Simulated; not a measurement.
## Run report: CH$_{8}$GeOS, molecular dynamics (part 1 of 5)

The run: molecular dynamics of CH$_{8}$GeOS. Method and program: RKS PBE-D4/def2-SVP.

It belongs to a series of runs on one base structure; here: dynamics from the highest image of the converged band. Figures and captions count atoms from 1; the log counts them from 0 in places.

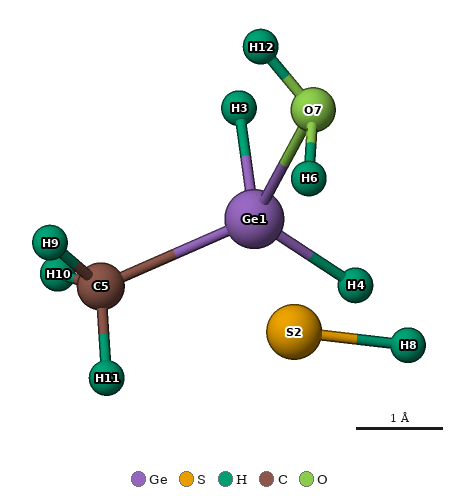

Fig. 1: The structure as given in the input (ball-and-stick view, seen at a tilt; atoms are numbered from 1 in the order of the input). Sticks mark near contacts. Bond lengths as drawn: C–Ge 1.96 Å, C–H 1.11 Å, Ge–H 1.55 to 1.58 Å, Ge–O 2.06 Å, H–O 0.98 to 1.10 Å and H–S 1.36 Å.

### Input file
```yaml
crystal:
  periodic: [false, false, false]
  atoms:
    - { symbol: Ge, position_ang: [-0.756855, -0.221498, -0.111968] }
    - { symbol: S, position_ang: [1.633249, -0.899464, 1.061695] }
    - { symbol: H, position_ang: [-1.705633, 0.013008, -1.35256] }
    - { symbol: H, position_ang: [-1.446733, -1.30627, 0.747616] }
    - { symbol: C, position_ang: [-0.446131, 1.580087, 0.60168] }
    - { symbol: H, position_ang: [1.3354, -1.107013, -0.710707] }
    - { symbol: O, position_ang: [0.525819, -1.100818, -1.459251] }
    - { symbol: H, position_ang: [1.265801, -2.192561, 1.282768] }
    - { symbol: H, position_ang: [0.356354, 2.071152, 0.016047] }
    - { symbol: H, position_ang: [-1.372836, 2.18055, 0.50134] }
    - { symbol: H, position_ang: [-0.119491, 1.516179, 1.655607] }
    - { symbol: H, position_ang: [0.731156, -0.533253, -2.232268] }
basis:
  gaussian: { orbitals: def2-SVP }
hamiltonian:
  xc: pbe
  dispersion: d4
md:
  timestep: 0.5
  n_steps: 200
  ensemble: nve
  temperature: 100.0
  initial_velocities: maxwell_boltzmann
  seed: 11918
```

Run on 2 threads of Arm Neoverse V1, 24 GiB of memory available, shared host.

Run as:
```bash
dft run input.yaml --threads 2 --pin off --max-ram 3072MiB --backend cpu --events-out ev --progress --plain --runs-dir out
```

### Output
```
Engine: dft, aarch64-unknown-linux-gnu
Functional definition: PBE
  parameter kappa = 0.804
  parameter beta = 0.06672455060314922
  exchange = pbe_x(kappa = kappa, mu = beta*pi^2/3)
  correlation = pbe_c(beta = beta)
1321 factors; their error is unknown
mean field evaluation 1: about -70527.2772 eV, gradient 7.1e1 eV
mean field evaluation 2: about -70503.5882 eV, gradient 1.2e2 eV
mean field evaluation 4: about -70537.4697 eV, gradient 9.5e0 eV
mean field evaluation 8: about -70537.7014 eV, gradient 2.2e-1 eV
mean field evaluation 16: about -70537.6331 eV, gradient 2.9e-4 eV
mean field -70537.63308050 eV, -2592.2102035835 hartree, gradient 2.9e-5 eV, S^2 0.000000; 0 other end points of the search recorded, 0 dependent functions left out
the calculation of the forces begins
reference -70537.63311672 eV, -2592.2102049144 hartree; 35, 35 occupied and 83, 83 virtual orbitals, 1321 factors
md step     0: t =     0.00 fs  T =   100.0 K  F+E_penalty+E_count = -70537.88419233 eV  E_kin = 0.129260 eV  conserved = -70537.75493233 eV  (29 SCF iters)
these checks for a lower state are left out or cut short: starts, cluster_reference, orbital_swaps, neighbouring_geometries, increment
1321 factors; their error is unknown
mean field -70537.63163346 eV, -2592.2101504058 hartree, gradient 1.8e-5 eV, S^2 0.000000; 0 other end points of the search recorded, 0 dependent functions left out
the calculation of the forces begins
reference -70537.63166971 eV, -2592.2101517379 hartree; 35, 35 occupied and 83, 83 virtual orbitals, 1321 factors
md step     1: t =     0.50 fs  T =    98.9 K  F+E_penalty+E_count = -70537.88277169 eV  E_kin = 0.127851 eV  conserved = -70537.75492088 eV  (31 SCF iters)
[... from here on the SCF iterations and repeated set-up lines of each step are left out, up to the last step ...]
md step     2: t =     1.00 fs  T =    96.2 K  F+E_penalty+E_count = -70537.87918331 eV  E_kin = 0.124289 eV  conserved = -70537.75489446 eV  (31 SCF iters)
md step     3: t =     1.50 fs  T =    92.0 K  F+E_penalty+E_count = -70537.87383922 eV  E_kin = 0.118980 eV  conserved = -70537.75485939 eV  (31 SCF iters)
md step     4: t =     2.00 fs  T =    87.0 K  F+E_penalty+E_count = -70537.86729971 eV  E_kin = 0.112478 eV  conserved = -70537.75482125 eV  (31 SCF iters)
md step     5: t =     2.50 fs  T =    81.5 K  F+E_penalty+E_count = -70537.86016841 eV  E_kin = 0.105381 eV  conserved = -70537.75478700 eV  (30 SCF iters)
md step     6: t =     3.00 fs  T =    76.0 K  F+E_penalty+E_count = -70537.85298992 eV  E_kin = 0.098229 eV  conserved = -70537.75476088 eV  (30 SCF iters)
md step     7: t =     3.50 fs  T =    70.7 K  F+E_penalty+E_count = -70537.84618411 eV  E_kin = 0.091440 eV  conserved = -70537.75474403 eV  (30 SCF iters)
md step     8: t =     4.00 fs  T =    66.0 K  F+E_penalty+E_count = -70537.84002516 eV  E_kin = 0.085290 eV  conserved = -70537.75473505 eV  (31 SCF iters)
md step     9: t =     4.50 fs  T =    61.8 K  F+E_penalty+E_count = -70537.83466104 eV  E_kin = 0.079929 eV  conserved = -70537.75473158 eV  (30 SCF iters)
md step    10: t =     5.00 fs  T =    58.4 K  F+E_penalty+E_count = -70537.83015413 eV  E_kin = 0.075423 eV  conserved = -70537.75473074 eV  (31 SCF iters)
md step    11: t =     5.50 fs  T =    55.5 K  F+E_penalty+E_count = -70537.82652333 eV  E_kin = 0.071792 eV  conserved = -70537.75473101 eV  (31 SCF iters)
md step    12: t =     6.00 fs  T =    53.4 K  F+E_penalty+E_count = -70537.82376653 eV  E_kin = 0.069034 eV  conserved = -70537.75473267 eV  (31 SCF iters)
md step    13: t =     6.50 fs  T =    51.9 K  F+E_penalty+E_count = -70537.82185720 eV  E_kin = 0.067120 eV  conserved = -70537.75473701 eV  (31 SCF iters)
md step    14: t =     7.00 fs  T =    51.0 K  F+E_penalty+E_count = -70537.82072491 eV  E_kin = 0.065980 eV  conserved = -70537.75474528 eV  (31 SCF iters)
md step    15: t =     7.50 fs  T =    50.7 K  F+E_penalty+E_count = -70537.82023755 eV  E_kin = 0.065480 eV  conserved = -70537.75475729 eV  (31 SCF iters)
md step    16: t =     8.00 fs  T =    50.6 K  F+E_penalty+E_count = -70537.82020447 eV  E_kin = 0.065433 eV  conserved = -70537.75477100 eV  (31 SCF iters)
md step    17: t =     8.50 fs  T =    50.8 K  F+E_penalty+E_count = -70537.82040743 eV  E_kin = 0.065624 eV  conserved = -70537.75478348 eV  (30 SCF iters)
md step    18: t =     9.00 fs  T =    51.0 K  F+E_penalty+E_count = -70537.82064941 eV  E_kin = 0.065858 eV  conserved = -70537.75479122 eV  (29 SCF iters)
md step    19: t =     9.50 fs  T =    51.1 K  F+E_penalty+E_count = -70537.82080521 eV  E_kin = 0.066013 eV  conserved = -70537.75479242 eV  (30 SCF iters)
md step    20: t =    10.00 fs  T =    51.1 K  F+E_penalty+E_count = -70537.82085089 eV  E_kin = 0.066064 eV  conserved = -70537.75478734 eV  (30 SCF iters)
md step    21: t =    10.50 fs  T =    51.1 K  F+E_penalty+E_count = -70537.82086206 eV  E_kin = 0.066084 eV  conserved = -70537.75477797 eV  (30 SCF iters)
md step    22: t =    11.00 fs  T =    51.2 K  F+E_penalty+E_count = -70537.82098313 eV  E_kin = 0.066214 eV  conserved = -70537.75476865 eV  (30 SCF iters)
md step    23: t =    11.50 fs  T =    51.5 K  F+E_penalty+E_count = -70537.82137151 eV  E_kin = 0.066611 eV  conserved = -70537.75476083 eV  (30 SCF iters)
md step    24: t =    12.00 fs  T =    52.1 K  F+E_penalty+E_count = -70537.82214887 eV  E_kin = 0.067391 eV  conserved = -70537.75475819 eV  (30 SCF iters)
md step    25: t =    12.50 fs  T =    53.1 K  F+E_penalty+E_count = -70537.82335536 eV  E_kin = 0.068594 eV  conserved = -70537.75476178 eV  (30 SCF iters)
md step    26: t =    13.00 fs  T =    54.3 K  F+E_penalty+E_count = -70537.82493429 eV  E_kin = 0.070163 eV  conserved = -70537.75477086 eV  (30 SCF iters)
md step    27: t =    13.50 fs  T =    55.7 K  F+E_penalty+E_count = -70537.82674388 eV  E_kin = 0.071961 eV  conserved = -70537.75478326 eV  (30 SCF iters)
md step    28: t =    14.00 fs  T =    57.1 K  F+E_penalty+E_count = -70537.82859135 eV  E_kin = 0.073795 eV  conserved = -70537.75479599 eV  (30 SCF iters)
md step    29: t =    14.50 fs  T =    58.4 K  F+E_penalty+E_count = -70537.83027646 eV  E_kin = 0.075469 eV  conserved = -70537.75480704 eV  (30 SCF iters)
md step    30: t =    15.00 fs  T =    59.4 K  F+E_penalty+E_count = -70537.83162555 eV  E_kin = 0.076811 eV  conserved = -70537.75481412 eV  (30 SCF iters)
md step    31: t =    15.50 fs  T =    60.1 K  F+E_penalty+E_count = -70537.83251480 eV  E_kin = 0.077696 eV  conserved = -70537.75481915 eV  (30 SCF iters)
md step    32: t =    16.00 fs  T =    60.4 K  F+E_penalty+E_count = -70537.83286603 eV  E_kin = 0.078044 eV  conserved = -70537.75482158 eV  (30 SCF iters)
md step    33: t =    16.50 fs  T =    60.2 K  F+E_penalty+E_count = -70537.83264485 eV  E_kin = 0.077824 eV  conserved = -70537.75482133 eV  (30 SCF iters)
md step    34: t =    17.00 fs  T =    59.6 K  F+E_penalty+E_count = -70537.83185967 eV  E_kin = 0.077042 eV  conserved = -70537.75481757 eV  (30 SCF iters)
md step    35: t =    17.50 fs  T =    58.6 K  F+E_penalty+E_count = -70537.83057314 eV  E_kin = 0.075763 eV  conserved = -70537.75480966 eV  (30 SCF iters)
md step    36: t =    18.00 fs  T =    57.3 K  F+E_penalty+E_count = -70537.82891739 eV  E_kin = 0.074121 eV  conserved = -70537.75479660 eV  (30 SCF iters)
md step    37: t =    18.50 fs  T =    56.0 K  F+E_penalty+E_count = -70537.82710426 eV  E_kin = 0.072325 eV  conserved = -70537.75477914 eV  (30 SCF iters)
md step    38: t =    19.00 fs  T =    54.7 K  F+E_penalty+E_count = -70537.82541297 eV  E_kin = 0.070653 eV  conserved = -70537.75475964 eV  (29 SCF iters)
md step    39: t =    19.50 fs  T =    53.7 K  F+E_penalty+E_count = -70537.82415287 eV  E_kin = 0.069411 eV  conserved = -70537.75474140 eV  (30 SCF iters)
md step    40: t =    20.00 fs  T =    53.3 K  F+E_penalty+E_count = -70537.82360911 eV  E_kin = 0.068881 eV  conserved = -70537.75472844 eV  (30 SCF iters)
md step    41: t =    20.50 fs  T =    53.6 K  F+E_penalty+E_count = -70537.82398394 eV  E_kin = 0.069261 eV  conserved = -70537.75472339 eV  (31 SCF iters)
md step    42: t =    21.00 fs  T =    54.6 K  F+E_penalty+E_count = -70537.82535414 eV  E_kin = 0.070627 eV  conserved = -70537.75472716 eV  (30 SCF iters)
md step    43: t =    21.50 fs  T =    56.4 K  F+E_penalty+E_count = -70537.82765497 eV  E_kin = 0.072917 eV  conserved = -70537.75473830 eV  (30 SCF iters)
md step    44: t =    22.00 fs  T =    58.8 K  F+E_penalty+E_count = -70537.83069737 eV  E_kin = 0.075942 eV  conserved = -70537.75475553 eV  (30 SCF iters)
md step    45: t =    22.50 fs  T =    61.4 K  F+E_penalty+E_count = -70537.83420388 eV  E_kin = 0.079429 eV  conserved = -70537.75477475 eV  (30 SCF iters)
md step    46: t =    23.00 fs  T =    64.3 K  F+E_penalty+E_count = -70537.83786234 eV  E_kin = 0.083069 eV  conserved = -70537.75479318 eV  (30 SCF iters)
md step    47: t =    23.50 fs  T =    67.0 K  F+E_penalty+E_count = -70537.84137062 eV  E_kin = 0.086561 eV  conserved = -70537.75480944 eV  (30 SCF iters)
md step    48: t =    24.00 fs  T =    69.3 K  F+E_penalty+E_count = -70537.84446389 eV  E_kin = 0.089641 eV  conserved = -70537.75482309 eV  (30 SCF iters)
md step    49: t =    24.50 fs  T =    71.2 K  F+E_penalty+E_count = -70537.84692221 eV  E_kin = 0.092088 eV  conserved = -70537.75483408 eV  (30 SCF iters)
md step    50: t =    25.00 fs  T =    72.5 K  F+E_penalty+E_count = -70537.84856676 eV  E_kin = 0.093724 eV  conserved = -70537.75484286 eV  (30 SCF iters)
md step    51: t =    25.50 fs  T =    73.0 K  F+E_penalty+E_count = -70537.84925699 eV  E_kin = 0.094408 eV  conserved = -70537.75484865 eV  (30 SCF iters)
md step    52: t =    26.00 fs  T =    72.8 K  F+E_penalty+E_count = -70537.84890430 eV  E_kin = 0.094055 eV  conserved = -70537.75484957 eV  (30 SCF iters)
md step    53: t =    26.50 fs  T =    71.7 K  F+E_penalty+E_count = -70537.84750233 eV  E_kin = 0.092659 eV  conserved = -70537.75484302 eV  (30 SCF iters)
md step    54: t =    27.00 fs  T =    69.9 K  F+E_penalty+E_count = -70537.84516299 eV  E_kin = 0.090335 eV  conserved = -70537.75482786 eV  (30 SCF iters)
md step    55: t =    27.50 fs  T =    67.6 K  F+E_penalty+E_count = -70537.84213445 eV  E_kin = 0.087330 eV  conserved = -70537.75480495 eV  (30 SCF iters)
md step    56: t =    28.00 fs  T =    65.0 K  F+E_penalty+E_count = -70537.83878531 eV  E_kin = 0.084007 eV  conserved = -70537.75477791 eV  (30 SCF iters)
md step    57: t =    28.50 fs  T =    62.5 K  F+E_penalty+E_count = -70537.83554849 eV  E_kin = 0.080796 eV  conserved = -70537.75475216 eV  (30 SCF iters)
md step    58: t =    29.00 fs  T =    60.4 K  F+E_penalty+E_count = -70537.83283803 eV  E_kin = 0.078104 eV  conserved = -70537.75473380 eV  (29 SCF iters)
md step    59: t =    29.50 fs  T =    59.0 K  F+E_penalty+E_count = -70537.83095915 eV  E_kin = 0.076234 eV  conserved = -70537.75472535 eV  (30 SCF iters)
md step    60: t =    30.00 fs  T =    58.3 K  F+E_penalty+E_count = -70537.83004805 eV  E_kin = 0.075319 eV  conserved = -70537.75472885 eV  (30 SCF iters)
md step    61: t =    30.50 fs  T =    58.3 K  F+E_penalty+E_count = -70537.83004810 eV  E_kin = 0.075305 eV  conserved = -70537.75474277 eV  (31 SCF iters)
md step    62: t =    31.00 fs  T =    58.8 K  F+E_penalty+E_count = -70537.83073798 eV  E_kin = 0.075977 eV  conserved = -70537.75476130 eV  (31 SCF iters)
md step    63: t =    31.50 fs  T =    59.6 K  F+E_penalty+E_count = -70537.83180879 eV  E_kin = 0.077028 eV  conserved = -70537.75478063 eV  (31 SCF iters)
md step    64: t =    32.00 fs  T =    60.5 K  F+E_penalty+E_count = -70537.83295151 eV  E_kin = 0.078157 eV  conserved = -70537.75479414 eV  (31 SCF iters)
md step    65: t =    32.50 fs  T =    61.2 K  F+E_penalty+E_count = -70537.83394860 eV  E_kin = 0.079150 eV  conserved = -70537.75479872 eV  (31 SCF iters)
md step    66: t =    33.00 fs  T =    61.8 K  F+E_penalty+E_count = -70537.83472516 eV  E_kin = 0.079931 eV  conserved = -70537.75479413 eV  (30 SCF iters)
md step    67: t =    33.50 fs  T =    62.3 K  F+E_penalty+E_count = -70537.83535148 eV  E_kin = 0.080568 eV  conserved = -70537.75478349 eV  (30 SCF iters)
md step    68: t =    34.00 fs  T =    62.8 K  F+E_penalty+E_count = -70537.83599537 eV  E_kin = 0.081224 eV  conserved = -70537.75477132 eV  (31 SCF iters)
md step    69: t =    34.50 fs  T =    63.5 K  F+E_penalty+E_count = -70537.83684778 eV  E_kin = 0.082085 eV  conserved = -70537.75476256 eV  (31 SCF iters)
md step    70: t =    35.00 fs  T =    64.4 K  F+E_penalty+E_count = -70537.83804911 eV  E_kin = 0.083289 eV  conserved = -70537.75475963 eV  (30 SCF iters)
md step    71: t =    35.50 fs  T =    65.7 K  F+E_penalty+E_count = -70537.83964787 eV  E_kin = 0.084885 eV  conserved = -70537.75476259 eV  (31 SCF iters)
md step    72: t =    36.00 fs  T =    67.2 K  F+E_penalty+E_count = -70537.84160033 eV  E_kin = 0.086831 eV  conserved = -70537.75476921 eV  (31 SCF iters)
md step    73: t =    36.50 fs  T =    68.9 K  F+E_penalty+E_count = -70537.84380453 eV  E_kin = 0.089028 eV  conserved = -70537.75477633 eV  (30 SCF iters)
md step    74: t =    37.00 fs  T =    70.7 K  F+E_penalty+E_count = -70537.84614773 eV  E_kin = 0.091366 eV  conserved = -70537.75478195 eV  (31 SCF iters)
md step    75: t =    37.50 fs  T =    72.5 K  F+E_penalty+E_count = -70537.84854201 eV  E_kin = 0.093757 eV  conserved = -70537.75478541 eV  (30 SCF iters)
md step    76: t =    38.00 fs  T =    74.4 K  F+E_penalty+E_count = -70537.85093575 eV  E_kin = 0.096149 eV  conserved = -70537.75478724 eV  (31 SCF iters)
md step    77: t =    38.50 fs  T =    76.2 K  F+E_penalty+E_count = -70537.85330090 eV  E_kin = 0.098511 eV  conserved = -70537.75478942 eV  (29 SCF iters)
md step    78: t =    39.00 fs  T =    78.0 K  F+E_penalty+E_count = -70537.85560395 eV  E_kin = 0.100810 eV  conserved = -70537.75479380 eV  (30 SCF iters)
md step    79: t =    39.50 fs  T =    79.7 K  F+E_penalty+E_count = -70537.85777836 eV  E_kin = 0.102978 eV  conserved = -70537.75480082 eV  (30 SCF iters)
md step    80: t =    40.00 fs  T =    81.2 K  F+E_penalty+E_count = -70537.85971399 eV  E_kin = 0.104904 eV  conserved = -70537.75481017 eV  (30 SCF iters)
md step    81: t =    40.50 fs  T =    82.4 K  F+E_penalty+E_count = -70537.86126687 eV  E_kin = 0.106447 eV  conserved = -70537.75481985 eV  (30 SCF iters)
md step    82: t =    41.00 fs  T =    83.1 K  F+E_penalty+E_count = -70537.86228952 eV  E_kin = 0.107463 eV  conserved = -70537.75482700 eV  (30 SCF iters)
md step    83: t =    41.50 fs  T =    83.4 K  F+E_penalty+E_count = -70537.86266982 eV  E_kin = 0.107840 eV  conserved = -70537.75482967 eV  (30 SCF iters)
md step    84: t =    42.00 fs  T =    83.2 K  F+E_penalty+E_count = -70537.86236126 eV  E_kin = 0.107534 eV  conserved = -70537.75482730 eV  (30 SCF iters)
md step    85: t =    42.50 fs  T =    82.4 K  F+E_penalty+E_count = -70537.86139373 eV  E_kin = 0.106573 eV  conserved = -70537.75482058 eV  (30 SCF iters)
md step    86: t =    43.00 fs  T =    81.3 K  F+E_penalty+E_count = -70537.85986310 eV  E_kin = 0.105052 eV  conserved = -70537.75481123 eV  (30 SCF iters)
md step    87: t =    43.50 fs  T =    79.8 K  F+E_penalty+E_count = -70537.85790703 eV  E_kin = 0.103106 eV  conserved = -70537.75480070 eV  (30 SCF iters)
md step    88: t =    44.00 fs  T =    78.1 K  F+E_penalty+E_count = -70537.85568257 eV  E_kin = 0.100893 eV  conserved = -70537.75478986 eV  (30 SCF iters)
md step    89: t =    44.50 fs  T =    76.3 K  F+E_penalty+E_count = -70537.85335487 eV  E_kin = 0.098576 eV  conserved = -70537.75477855 eV  (30 SCF iters)
md step    90: t =    45.00 fs  T =    74.5 K  F+E_penalty+E_count = -70537.85109951 eV  E_kin = 0.096332 eV  conserved = -70537.75476751 eV  (30 SCF iters)
md step    91: t =    45.50 fs  T =    73.0 K  F+E_penalty+E_count = -70537.84910152 eV  E_kin = 0.094346 eV  conserved = -70537.75475526 eV  (30 SCF iters)
md step    92: t =    46.00 fs  T =    71.8 K  F+E_penalty+E_count = -70537.84755353 eV  E_kin = 0.092809 eV  conserved = -70537.75474428 eV  (30 SCF iters)
md step    93: t =    46.50 fs  T =    71.1 K  F+E_penalty+E_count = -70537.84662799 eV  E_kin = 0.091891 eV  conserved = -70537.75473670 eV  (30 SCF iters)
md step    94: t =    47.00 fs  T =    71.0 K  F+E_penalty+E_count = -70537.84644440 eV  E_kin = 0.091710 eV  conserved = -70537.75473437 eV  (30 SCF iters)
md step    95: t =    47.50 fs  T =    71.4 K  F+E_penalty+E_count = -70537.84703914 eV  E_kin = 0.092301 eV  conserved = -70537.75473799 eV  (23 SCF iters)
md step    96: t =    48.00 fs  T =    72.4 K  F+E_penalty+E_count = -70537.84835355 eV  E_kin = 0.093607 eV  conserved = -70537.75474699 eV  (23 SCF iters)
md step    97: t =    48.50 fs  T =    73.9 K  F+E_penalty+E_count = -70537.85024615 eV  E_kin = 0.095487 eV  conserved = -70537.75475881 eV  (29 SCF iters)
md step    98: t =    49.00 fs  T =    75.6 K  F+E_penalty+E_count = -70537.85252990 eV  E_kin = 0.097759 eV  conserved = -70537.75477042 eV  (30 SCF iters)
md step    99: t =    49.50 fs  T =    77.6 K  F+E_penalty+E_count = -70537.85502159 eV  E_kin = 0.100243 eV  conserved = -70537.75477887 eV  (30 SCF iters)
md step   100: t =    50.00 fs  T =    79.5 K  F+E_penalty+E_count = -70537.85758859 eV  E_kin = 0.102808 eV  conserved = -70537.75478084 eV  (30 SCF iters)
md step   101: t =    50.50 fs  T =    81.5 K  F+E_penalty+E_count = -70537.86018558 eV  E_kin = 0.105407 eV  conserved = -70537.75477827 eV  (30 SCF iters)
md step   102: t =    51.00 fs  T =    83.6 K  F+E_penalty+E_count = -70537.86285176 eV  E_kin = 0.108080 eV  conserved = -70537.75477193 eV  (30 SCF iters)
md step   103: t =    51.50 fs  T =    85.8 K  F+E_penalty+E_count = -70537.86568756 eV  E_kin = 0.110923 eV  conserved = -70537.75476471 eV  (30 SCF iters)
md step   104: t =    52.00 fs  T =    88.2 K  F+E_penalty+E_count = -70537.86880483 eV  E_kin = 0.114044 eV  conserved = -70537.75476038 eV  (30 SCF iters)
md step   105: t =    52.50 fs  T =    90.9 K  F+E_penalty+E_count = -70537.87227200 eV  E_kin = 0.117511 eV  conserved = -70537.75476109 eV  (30 SCF iters)
md step   106: t =    53.00 fs  T =    93.9 K  F+E_penalty+E_count = -70537.87607891 eV  E_kin = 0.121312 eV  conserved = -70537.75476691 eV  (30 SCF iters)
md step   107: t =    53.50 fs  T =    97.0 K  F+E_penalty+E_count = -70537.88013512 eV  E_kin = 0.125359 eV  conserved = -70537.75477566 eV  (30 SCF iters)
md step   108: t =    54.00 fs  T =   100.2 K  F+E_penalty+E_count = -70537.88430286 eV  E_kin = 0.129519 eV  conserved = -70537.75478425 eV  (30 SCF iters)
md step   109: t =    54.50 fs  T =   103.4 K  F+E_penalty+E_count = -70537.88844688 eV  E_kin = 0.133657 eV  conserved = -70537.75478985 eV  (30 SCF iters)
md step   110: t =    55.00 fs  T =   106.5 K  F+E_penalty+E_count = -70537.89247772 eV  E_kin = 0.137686 eV  conserved = -70537.75479133 eV  (30 SCF iters)
md step   111: t =    55.50 fs  T =   109.5 K  F+E_penalty+E_count = -70537.89636753 eV  E_kin = 0.141577 eV  conserved = -70537.75479023 eV  (30 SCF iters)
```

The PBE-D4/def2-SVP dynamics run behind this (12 atoms in its input) took 8.5 min (wall time) on 2 threads of Arm Neoverse V1. The machine was shared with other jobs. The program was a development build.
